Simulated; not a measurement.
# The F-CC-F chair bilayer (AA) between two gates

How do the bands of the F-CC-F chair bilayer (AA) follow a displacement field between two gates?

Method: plane-wave DFT, PBE-D3(BJ), built-in PAW.

## (1) Starting point

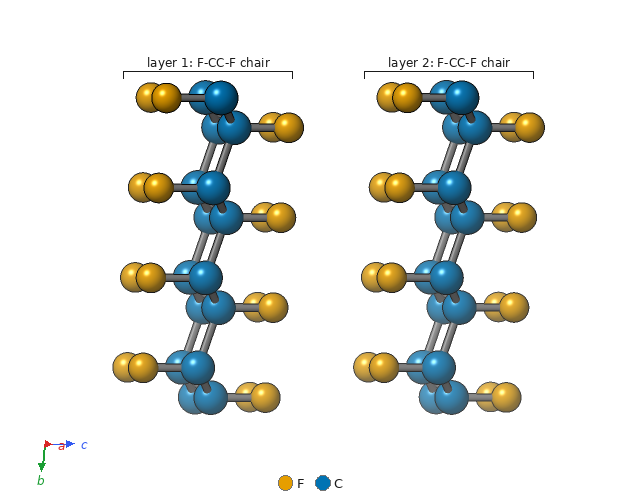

The cell as given, from the side, with the c axis across the page (fluorine orange, carbon blue). 2×4×1 cells are drawn.

The cell holds 8 atoms: 4 F and 4 C. Its edges and angles: a = 2.508 Å, b = 2.508 Å, c = 27.033 Å, α = 90.0°, β = 90.0°, γ = 120.0°. Regions: layer 1: F-CC-F chair, 4 atoms (2 F and 2 C); layer 2: F-CC-F chair, 4 atoms (2 F and 2 C). Vacuum lies along c.

## (2) Relaxation

The starting cell is a guess, so the in-plane lattice and the atoms are relaxed first, with the slab cut off from its images along the normal. The program lengthens the vector along the normal by itself, so c and the volume that it reports differ from the typed ones.

input.yaml reads:

```yaml
crystal:
  lattice:
    - [2.508, 0.0, 0.0]
    - [-1.254, 2.1719917127, 0.0]
    - [0.0, 0.0, 27.0333333333]
  atoms:
    - { symbol: F, position: [0.6666666667, 0.3333333333, 0.3329223181] }
    - { symbol: C, position: [0.6666666667, 0.3333333333, 0.3821208385] }
    - { symbol: C, position: [0.3333333333, 0.6666666667, 0.4008631319] }
    - { symbol: F, position: [0.3333333333, 0.6666666667, 0.4500616523] }
    - { symbol: F, position: [0.6666666667, 0.3333333333, 0.5499383477] }
    - { symbol: C, position: [0.6666666667, 0.3333333333, 0.5991368681] }
    - { symbol: C, position: [0.3333333333, 0.6666666667, 0.6178791615] }
    - { symbol: F, position: [0.3333333333, 0.6666666667, 0.6670776819] }
  periodic: [true, true, false]
kpoints:
  mp_grid: { grid: [18, 18, 1] }
hamiltonian:
  xc: pbe
  dispersion: d3bj
scf:
  occupations: { method: fermi_dirac, width: 0.05 }
  convergence: { dr2_threshold: 1.0e-09 }
relax:
  f_tol: 0.004
  max_steps: 90
  cell: {}
output:
  write_potential: true
  write_density: true
  volumetric_format: npy
```

Command:

```console
dft run input.yaml --threads 4 --pin off --max-ram 6144MiB --backend cpu --events-out ev --progress --plain --runs-dir out
```

Numbers of over 12 decimals in the logs are rounded to 6 here.

Log:

```text
Warning: crystal.periodic: the lattice vector that does not repeat stood 0.000° off the slab's normal, 27.033 Å along it as the deck builds it. The run solves the slab on a vector along the normal, 41.867 Å long, with every atom where it was (on the deck's vector they left 18.00 Å outside them, and the widest stretch free of ions among them is 2.70 Å). A fractional position that the run reports is one of the run's ce [...]
Warning: relax.cell: scf.convergence.dr2_threshold = 1e-9 eV is looser than the 2.20831122434e-10 eV advised for a relaxation that steers and ends on the stress (1e-10 eV for each atom of the cell: 8, times the square of relax.cell.stress_2d_tol = 0.05 N/m over 19.0 Å (the atoms' height at the walk's start and 5 Å past either face), 2.627e-2 GPa, over a crystal's default 0.05). What an SCF threshold leaves in a stress goes as its square root, and in the free energy as the threshold itself, and one threshold admits the most on a small cell: [figures from the program's tests cut] Set scf.convergence.dr2_threshold to 2.20831122434e-10 eV or tighter. [rest of the remark cut]
crystal.periodic: the lattice vector that does not repeat stood 0.000° off the slab's normal, 27.033 Å along it as the deck builds it. The run solves the slab on a vector along the normal, 41.867 Å long, with every atom where it was (on the deck's vector they left 18.00 Å outside them, and the widest stretch free of ions among them is 2.70 Å). A fractional position that the run reports is one of the run's cell, which [...]
Engine: dft, aarch64-unknown-linux-gnu
Pseudopotentials: kind: paw
Pseudopotential: F, paw, valence charge 7, recommended cutoff 420 eV (normal), F.paw
Pseudopotential: C, paw, valence charge 4, recommended cutoff 420 eV (normal), C.paw
Functional definition: PBE
  parameter kappa = 0.804
  parameter beta = 0.066725
  exchange = pbe_x(kappa = kappa, mu = beta*pi^2/3)
  correlation = pbe_c(beta = beta)
Crystal: 8 atoms, lattice volume = 228.063 Å³
Basis set: ecut = 420 eV, 4453 PW (Γ), exchange–correlation on 36×36×576 points (8 copies of the dense FFT grid, shifted against one another)
Bands: 30, of which v1, the nominal top of the filled ones, is band 22 counted from 1 (21 counted from 0)
Symmetry: 12 space group operations
Space group: P-3m1 (ITA 164), of the structure as read, at distance tolerance 6.1e-5 Å
k-points: 37 of 324
Non-local potential: F, projectors of the file, l = 0: 2, l = 1: 2, l = 2: 1
Non-local potential: C, projectors of the file, l = 0: 2, l = 1: 2, l = 2: 1
PAW form: soft (Blöchl's): semilocal exchange-correlation on the pseudo side does not see the compensation charge
PAW one-centre angular grid: F, 110 points (default); XC on 64 Gauss nodes
PAW one-centre angular grid: C, 110 points (default); XC on 64 Gauss nodes
Initial density: superposition of atomic densities (neutral atoms: chi_scale 0, normalization atom), corrected by the library's trained network
Initial wavefunctions: pseudopotential atomic-orbital guess
Functional: x = pbe(κ = 0.804, μ = 0.219515), c = pbe(β = 0.066725)
SCF iter   1: F=—  HF=-4232.879711 eV  |F-HF|=—  |Δ(HF+E_count)|=         —  Δρ=5.03e-3  dr2=2.28e-2  ethr=1.77e-3  ⟨swp⟩=12.3  Hψ=8511  notcnv=0  defer=35
preconditioner: auto → Resta (q_TF=auto, 2.074 Å⁻¹)  ε∞=1.7  [insulator: Δε(μ)=3.166 eV  Ē_g=19.361 eV  σ=0.050 eV  W_gap=1.00  n_scr=26 (ndim 8)  ℏωp=16.3 eV  f_vac=0.721  D(μ)=0.00/eV (n_scr^D=0)  ε∞_Penn≈1.7  vacuum switching on, ρ_ref=2.7e-2 e/Å³]
SCF iter   2: F=—  HF=-4232.877942 eV  |F-HF|=—  |Δ(HF+E_count)|=   1.77e-3  Δρ=2.38e-3  dr2=5.07e-3  ethr=5.17e-5  ⟨swp⟩=4.1  Hψ=3058  notcnv=0  defer=104
SCF iter   3: F=—  HF=-4232.878521 eV  |F-HF|=—  |Δ(HF+E_count)|=   5.79e-4  Δρ=8.79e-4  dr2=1.11e-3  ethr=1.15e-5  ⟨swp⟩=2.9  Hψ=2245  notcnv=0  defer=104
SCF iter   4: F=—  HF=-4232.878890 eV  |F-HF|=—  |Δ(HF+E_count)|=   3.70e-4  Δρ=1.02e-4  dr2=1.30e-5  ethr=2.51e-6  ⟨swp⟩=4.1  Hψ=2580  notcnv=0  defer=104
SCF iter   5: F=—  HF=-4232.879010 eV  |F-HF|=—  |Δ(HF+E_count)|=   1.19e-4  Δρ=5.42e-5  dr2=6.27e-6  ethr=2.96e-8  ⟨swp⟩=3.4  Hψ=2760  notcnv=0  defer=104
SCF iter   6: F=—  HF=-4232.879007 eV  |F-HF|=—  |Δ(HF+E_count)|=   2.57e-6  Δρ=1.78e-5  dr2=6.29e-7  ethr=1.43e-8  ⟨swp⟩=2.4  Hψ=1793  notcnv=0  defer=104
SCF iter   7: F=—  HF=-4232.879040 eV  |F-HF|=—  |Δ(HF+E_count)|=   3.34e-5  Δρ=6.43e-6  dr2=4.91e-8  ethr=1.43e-9  ⟨swp⟩=3.2  Hψ=2049  notcnv=0  defer=104
SCF iter   8: F=—  HF=-4232.879041 eV  |F-HF|=—  |Δ(HF+E_count)|=   1.41e-7  Δρ=1.83e-6  dr2=6.80e-9  ethr=1.12e-10  ⟨swp⟩=3.2  Hψ=2283  notcnv=0  defer=104
SCF iter   9: F=-4232.879041 eV  HF=-4232.879041 eV  |F-HF|=2.37e-10  |Δ(HF+E_count)|=   1.83e-9  Δρ=6.49e-7  dr2=5.08e-10  ethr=2.27e-12  ⟨swp⟩=11.5  Hψ=8611  notcnv=0
SCF 1 converged in 9 iterations: F = -4232.879041 eV  dr2 = 5.08e-10
  greatest PAW one-centre occupation: 0.935 electrons in one spin orbital (limit 2), on the F atom at site 4 (counted from 0), in its partial waves of l = 0
relax step   1: F+E_penalty+E_count = -4232.87904056 eV  Δ(F+E_penalty+E_count) = +0.000e0 eV  max|allowed force component| = 1.754e0 eV/Å  Δτ_max = 0.0000 Å  P = +22.243 N/m  Ω = 228.063 Å³  fix = [c, alpha, beta]  reactions: c +0.000 N/m  (9 SCF iters, accepted)
Crystal: 8 atoms, lattice volume = 238.370 Å³
Basis set: ecut = 420 eV, 4777 PW (Γ), exchange–correlation on 36×36×576 points (8 copies of the dense FFT grid, shifted against one another)
Initial density: handed on by an earlier stage of this run
Initial wavefunctions: those handed on with the density
iter 1 solved again at ethr=1.93e-4 eV; its pass at ethr=3.10e-3 eV (dr2=8.47e-2 eV) is discarded
SCF iter   1: F=—  HF=-4233.193755 eV  |F-HF|=—  |Δ(HF+E_count)|=         —  Δρ=7.24e-3  dr2=8.54e-2  ethr=1.93e-4  ⟨swp⟩=3.8  Hψ=8291  notcnv=0  defer=5
preconditioner: auto → Resta (q_TF=auto, 2.059 Å⁻¹)  ε∞=1.7  [insulator: Δε(μ)=3.068 eV  Ē_g=18.861 eV  σ=0.050 eV  W_gap=1.00  n_scr=26 (ndim 8)  ℏωp=16.0 eV  f_vac=0.724  D(μ)=0.00/eV (n_scr^D=0)  ε∞_Penn≈1.7  vacuum switching on, ρ_ref=2.6e-2 e/Å³]
SCF iter   2: F=—  HF=-4233.170254 eV  |F-HF|=—  |Δ(HF+E_count)|=   2.35e-2  Δρ=3.18e-3  dr2=9.98e-3  ethr=1.93e-4  ⟨swp⟩=4.1  Hψ=2256  notcnv=0  defer=12
SCF iter   3: F=—  HF=-4233.169809 eV  |F-HF|=—  |Δ(HF+E_count)|=   4.45e-4  Δρ=1.24e-3  dr2=1.65e-3  ethr=2.27e-5  ⟨swp⟩=3.0  Hψ=2504  notcnv=0  defer=18
SCF iter   4: F=—  HF=-4233.169586 eV  |F-HF|=—  |Δ(HF+E_count)|=   2.23e-4  Δρ=3.76e-4  dr2=1.56e-4  ethr=3.76e-6  ⟨swp⟩=3.2  Hψ=2405  notcnv=0  defer=21
[...]
relax step   6: F+E_penalty+E_count = -4233.21335570 eV  Δ(F+E_penalty+E_count) = -1.202e-4 eV  max|allowed force component| = 3.351e-3 eV/Å  Δτ_max = 0.0003 Å  P = +0.011 N/m  Ω = 242.966 Å³  energy of the carried Pulay correction = -3.335e-2 eV  fix = [c, alpha, beta]  reactions: c +0.000 N/m  (6 SCF iters, accepted)
relax step   7: F+E_penalty+E_count = -4233.26617228 eV  Δ(F+E_penalty+E_count) = -5.282e-2 eV  max|allowed force component| = 9.431e-3 eV/Å  Δτ_max = 0.0000 Å  P = +1.912 N/m  Ω = 242.966 Å³  fix = [c, alpha, beta]  reactions: c +0.000 N/m  stress off target by 1.91e0 N/m on what of the cell is left free  SCF on the basis re-selected at this cell (its energy is not comparable with the rows above)  (7 SCF iters)
relax step   8: F+E_penalty+E_count = -4233.26523579 eV  Δ(F+E_penalty+E_count) = +9.365e-4 eV  max|allowed force component| = 3.538e-4 eV/Å  Δτ_max = 0.0016 Å  P = +0.223 N/m  Ω = 244.449 Å³  energy of the carried Pulay correction = -3.288e-3 eV  fix = [c, alpha, beta]  reactions: c +0.000 N/m  (8 SCF iters, accepted)
relax step   9: F+E_penalty+E_count = -4233.26481954 eV  Δ(F+E_penalty+E_count) = +4.163e-4 eV  max|allowed force component| = 1.001e-4 eV/Å  Δτ_max = 0.0004 Å  P = +0.003 N/m  Ω = 244.646 Å³  energy of the carried Pulay correction = -3.737e-3 eV  fix = [c, alpha, beta]  reactions: c +0.000 N/m  (6 SCF iters, accepted)
relax step  10: F+E_penalty+E_count = -4233.26870053 eV  Δ(F+E_penalty+E_count) = -3.881e-3 eV  max|allowed force component| = 4.815e-4 eV/Å  Δτ_max = 0.0000 Å  P = +0.056 N/m  Ω = 244.646 Å³  fix = [c, alpha, beta]  reactions: c +0.000 N/m  stress off target by 5.62e-2 N/m on what of the cell is left free  SCF on the basis re-selected at this cell (its energy is not comparable with the rows above)  (5 SCF iters)
relax step  11: F+E_penalty+E_count = -4233.26859513 eV  Δ(F+E_penalty+E_count) = +1.054e-4 eV  max|allowed force component| = 3.442e-5 eV/Å  Δτ_max = 0.0001 Å  P = +0.000 N/m  Ω = 244.696 Å³  energy of the carried Pulay correction = -1.075e-4 eV  fix = [c, alpha, beta]  reactions: c +0.000 N/m  (6 SCF iters, accepted)
iter 1 solved again at ethr=2.10e-7 eV; its pass at ethr=3.10e-3 eV (dr2=9.24e-5 eV) is discarded
SCF iter   1: F=—  HF=-4233.268555 eV  |F-HF|=—  |Δ(HF+E_count)|=         —  Δρ=2.71e-6  dr2=2.85e-9  ethr=2.10e-7  ⟨swp⟩=5.9  Hψ=13089  notcnv=0
eigensolver tolerance schedule: the retry pair's looser diagonalisation over-reported the residual by 32431.79 of it (diagonalisation noise at an unbounded share of the residual, at the tolerance the schedule requests for it); recorded, not acted on — ethr = c·dr2/N_el stays at c = 1.0e-1
preconditioner: auto → Resta (q_TF=auto, 2.050 Å⁻¹)  ε∞=1.7  [insulator: Δε(μ)=3.090 eV  Ē_g=18.432 eV  σ=0.050 eV  W_gap=1.00  n_scr=26 (ndim 8)  ℏωp=15.7 eV  f_vac=0.722  D(μ)=0.00/eV (n_scr^D=0)  ε∞_Penn≈1.7  vacuum switching on, ρ_ref=2.5e-2 e/Å³]
SCF iter   2: F=—  HF=-4233.268740 eV  |F-HF|=—  |Δ(HF+E_count)|=   1.85e-4  Δρ=1.10e-6  dr2=6.79e-10  ethr=2.27e-12  ⟨swp⟩=18.0  Hψ=13333  notcnv=0
SCF iter   3: F=-4233.268740 eV  HF=-4233.268740 eV  |F-HF|=5.18e-11  |Δ(HF+E_count)|=  8.46e-10  Δρ=5.55e-7  dr2=1.82e-10  ethr=1.54e-12  ⟨swp⟩=7.2  Hψ=7348  notcnv=0
SCF 12 converged in 3 iterations: F = -4233.268740 eV  dr2 = 1.82e-10
relax step  12: F+E_penalty+E_count = -4233.26873992 eV  Δ(F+E_penalty+E_count) = -1.448e-4 eV  max|allowed force component| = 4.776e-5 eV/Å  Δτ_max = 0.0000 Å  P = +0.003 N/m  Ω = 244.696 Å³  fix = [c, alpha, beta]  reactions: c +0.000 N/m  stress off target by 2.68e-3 N/m on what of the cell is left free  SCF on the basis re-selected at this cell (its energy is not comparable with the rows above)  (3 SCF iters)
basis re-selected at this cell: Δ(F+E_penalty+E_count) = -1.448e-4 eV, ΔP = +0.002 N/m vs the last step (what re-selecting the basis moved, of the pressure what is left beyond the Pulay correction that the steps carried, after the strain that the cell walked since its last selection, with what the two solves' SCF thresholds leave and, on support functions, any second-order correction that the steps lacked; it is no m [...]
WARN: The output density's exchange-correlation potential varies sharply where the density is thin. Do not read a vacuum level from v_tot or v_xc, or from such a field of the output density. On a cell that repeats whose density bears no net charge and no dipole along the vacuum's axis use v_es (v_loc + v_h of the components); under efield.dipole_correction with no amplitude use v_es + v_field, which holds any externa [...]
SCF converged after 3 iterations
Free energy (F): -4233.268740 eV
Harris-Foulkes:  -4233.268740 eV  (|F-HF|=5.18e-11)
Internal energy: -4233.268740 eV  (E = F + TS)
E sigma→0 (E₀):  -4233.268740 eV
Fermi energy:    -6.105189 eV
--- Per-component energies (eV) ---
  E_band       = -764.584343
  E_kinetic    = 1183.140520
  E_local      = -203850.662170  (includes V_loc(G=0)·N_el)
  E_nonlocal   = 399.048345
  E_hartree    = 101218.162838
  E_xc         = -508.206359
  E_vxc        = -643.417952  (∫ρ·V_xc dr)
  E_paw        = -1197.472867  (= ΣΔE_a)
  E_vpaw       = -289.025629  (= ΣTr[D̂ρ^β])
  E_aug_tail   = 0.008285  (compensation charges beyond the density's cutoff)
  E_ewald      = 98523.357821
  E_disp       = -0.645153  (pairwise vdW)
  E_smearing   = -0.000000  (= −TS)
  E_closure    = 0.000000  (closes the sum)
  Σ components = -4233.268740   (vs F -4233.268740, Δ=0.00e0)
--- Forces (eV/Å), atoms counted from 1 ---
  atom   1  F      0.00000000    -0.00000000     0.00002185
  atom   2  C      0.00000000     0.00000000    -0.00004776
  atom   3  C      0.00000000    -0.00000000     0.00004426
  atom   4  F      0.00000000     0.00000000    -0.00003652
  atom   5  F      0.00000000    -0.00000000     0.00003652
  atom   6  C      0.00000000     0.00000000    -0.00004426
  atom   7  C     -0.00000000    -0.00000000     0.00004776
  atom   8  F      0.00000000     0.00000000    -0.00002185
  max |Σ_I F_I| component: 3.70e-17 eV/Å
--- 2D stress c σ (N/m, compression-positive) ---
        0.002682       0.000000       0.000000
        0.000000       0.002682       0.000000
        0.000000       0.000000       0.000000
  P = ½ c Tr σ = 0.0027 N/m
--- Band table (eV; the first three rows and the last of 37) ---
  k-point 0: bands = [... 18 lower, -7.6987, -7.6987, -7.6928, -7.6928, -4.6030, -4.3316, -0.2933, -0.2933, ... 4 higher]
  k-point 1: bands = [... 18 lower, -7.9192, -7.9123, -7.7766, -7.7697, -4.4245, -4.1514, -0.2768, -0.2694, ... 4 higher]
  k-point 2: bands = [... 18 lower, -8.4586, -8.4519, -7.9770, -7.9677, -4.0073, -3.7407, -0.2262 (-0.2263°), -0.1925 (-0.1926°), ... 4 higher]
  k-point 36: bands = [... 18 lower, -11.3288, -11.3288, -10.7332, -10.6637, 1.2292, 1.2292, 1.2861, 1.2861, ... 4 higher]
  ° read free of the cell's end (the report's vacuum.weakly_bound_levels)
--- Relaxed structure (9 steps of the walk, 9 accepted, 3 SCFs on fresh bases) ---
  F+E_penalty+E_count = -4233.26873992 eV   max|allowed force component| = 4.776e-5 eV/Å   (the final SCF, on the basis selected at the relaxed cell)
  cell:  # Å, volume = 244.6964 Å³
    - [2.597851, 0, 0]
    - [-1.298926, 2.249805, 0]
    - [0, 0, 41.866667]
  atoms:
    - { symbol: F, position: [0.666667, 0.333333, 0.213292] }
    - { symbol: C, position: [0.666667, 0.333333, 0.246050] }
    - { symbol: C, position: [0.333333, 0.666667, 0.257805] }
    - { symbol: F, position: [0.333333, 0.666667, 0.290555] }
    - { symbol: F, position: [0.666667, 0.333333, 0.355145] }
    - { symbol: C, position: [0.666667, 0.333333, 0.387896] }
    - { symbol: C, position: [0.333333, 0.666667, 0.399651] }
    - { symbol: F, position: [0.333333, 0.666667, 0.432408] }
```

It took 54 s on 4 threads of Arm Neoverse V1, shared host; peak memory 0.67 GiB; 3.4 min of CPU time.

The steps of the relaxation:

```tsv
step	energy less that of the first step (eV)	largest force component (eV/Å)	volume (Å³)
1	0.0000	1.7545	228.06
2	-0.2907	0.8335	238.37
3	-0.3343	0.1583	242.28
4	-0.3335	0.0245	243.28
5	-0.3342	0.0107	243.02
6	-0.3343	0.0034	242.97
7*	-0.3871	0.0094	242.97
8	-0.3862	0.0004	244.45
9	-0.3858	0.0001	244.65
10*	-0.3897	0.0005	244.65
11	-0.3896	0.0000	244.70
12*	-0.3897	0.0000	244.70
```

Relaxation steps marked * repeat the geometry before them on a plane-wave basis chosen anew for their cell, so energy and pressure can jump there.

Forces are held to the 12 operations that the run works with; a distortion that breaks them can't arise in this run.

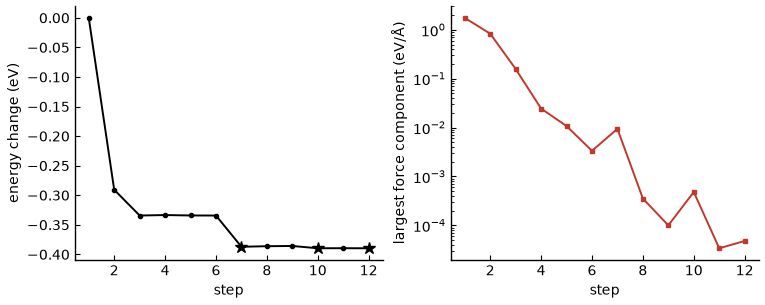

Energy and largest force along the relaxation. Stars mark steps on a basis chosen anew.

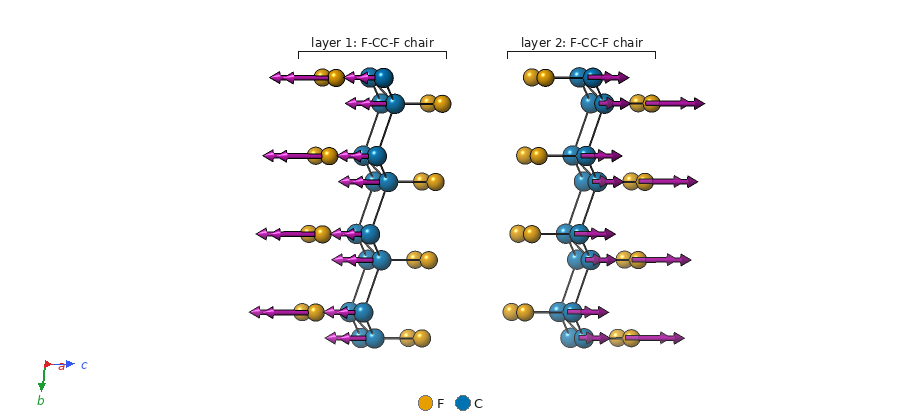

Displacements in the relaxation, exaggerated, measured against the changing cell; the longest in the cell stands for 0.07 Å. 2×4×1 cells are drawn.

```tsv
cell as run	before	after	change
a (Å)	2.508	2.598	+3.6 %
b (Å)	2.508	2.598	+3.6 %
```

The atoms that moved most (Å, along periodic axes as changes of fractional coordinates times the final cell, across vacuum about the mean position):

```tsv
atom	dx	dy	dz	length
F8	0.000	0.000	0.070	0.070
F1	0.000	0.000	-0.070	0.070
C6	0.000	0.000	0.043	0.043
C3	0.000	0.000	-0.043	0.043
C2	0.000	0.000	-0.029	0.029
C7	0.000	0.000	0.029	0.029
```

Final coordinates:

```cif
data_structure
_symmetry_space_group_name_H-M 'P 1'
_symmetry_Int_Tables_number 1
_cell_length_a 2.5979
_cell_length_b 2.5979
_cell_length_c 41.8667
_cell_angle_alpha 90.000
_cell_angle_beta 90.000
_cell_angle_gamma 120.000
_cell_volume 244.70
loop_
_atom_site_label
_atom_site_type_symbol
_atom_site_fract_x
_atom_site_fract_y
_atom_site_fract_z
_atom_site_occupancy
F1 F 0.66667 0.33333 0.21329 1
C2 C 0.66667 0.33333 0.24605 1
C3 C 0.33333 0.66667 0.25781 1
F4 F 0.33333 0.66667 0.29056 1
F5 F 0.66667 0.33333 0.35515 1
C6 C 0.66667 0.33333 0.38790 1
C7 C 0.33333 0.66667 0.39965 1
F8 F 0.33333 0.66667 0.43241 1
```

This step gave:

| Property | Result |
| --- | --- |
| gap on the k-mesh | 3.090 eV |

The lattice constant a goes from 2.508 to 2.598 Å.

(Part 1 of 3 ends here.)

[Logs are printed without paths, hosts, clocks, repeated set-up lines and the standing remarks that a program may print on its own settings, such as how far it seeks lower states.]

[Hosts, paths, dates, database ids (printed as entryN), source tags and the programs' standing remarks are cut or masked in the printed files.]

[Maps of the electrostatic potential energy from the program leave out the sawtooth potential of an applied field or a dipole correction, so their vacuum need not be flat; planar profiles and work functions include it.]
